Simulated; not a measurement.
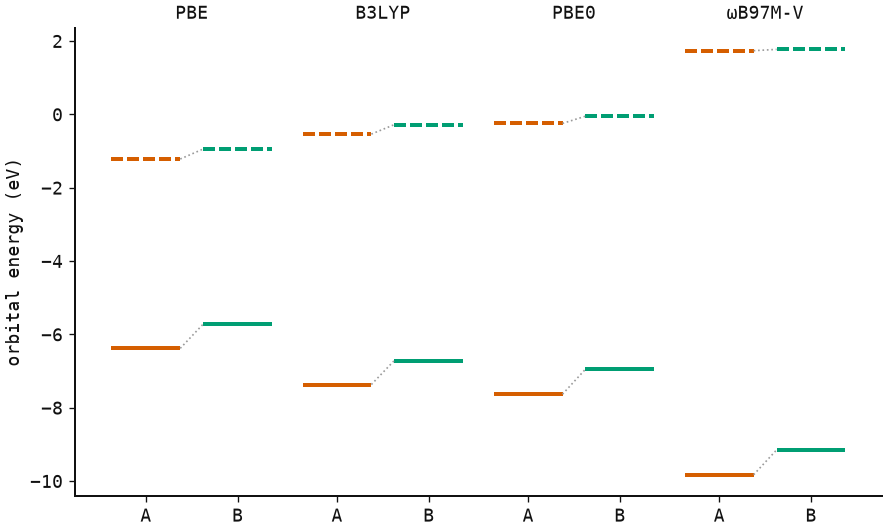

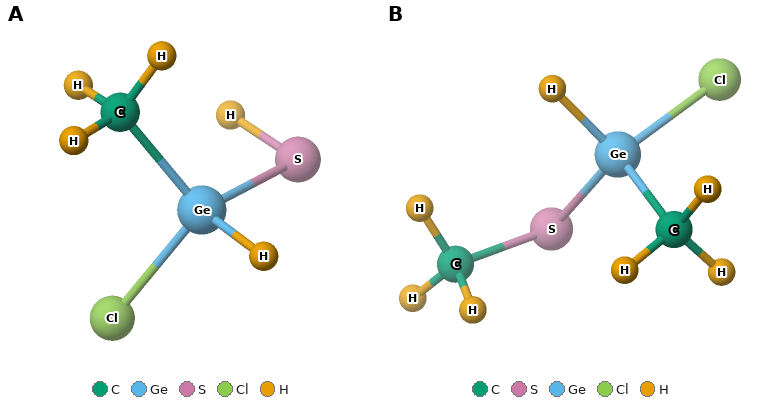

One change: A, CH₅ClGeS (SMILES [CH3][Ge@H]([SH])[Cl]), becomes B, C₂H₇ClGeS (SMILES C[S][Ge@@H]([CH3])[Cl]). H on S is replaced by CH₃. HOMO (solid) and LUMO (dashed) computed in def2-TZVPP at PBE0-D4/def2-TZVP geometries, both minima by their frequencies, gas phase. Empty levels above zero depend strongly on the basis.

Q: What does the change do to HOMO and LUMO?

A: PBE: the HOMO rises by 0.66 eV, the LUMO rises by 0.27 eV, and the separation goes from 5.16 to 4.77 eV. B3LYP: the HOMO rises by 0.65 eV, the LUMO rises by 0.26 eV, and the separation goes from 6.83 to 6.43 eV. PBE0: the HOMO rises by 0.68 eV, the LUMO rises by 0.20 eV, and the separation goes from 7.38 to 6.90 eV. ωB97M-V: the HOMO rises by 0.68 eV, the LUMO rises by 0.04 eV, and the separation goes from 11.56 to 10.92 eV.

Q: Do the functionals agree on the effect?

A: They agree on the direction for both levels; the HOMO shift lies between 0.65 and 0.68 eV and the LUMO shift between 0.04 and 0.27 eV, while the separations themselves differ by up to 6.4 eV between functionals.

Note: one conformer of each flexible molecule.
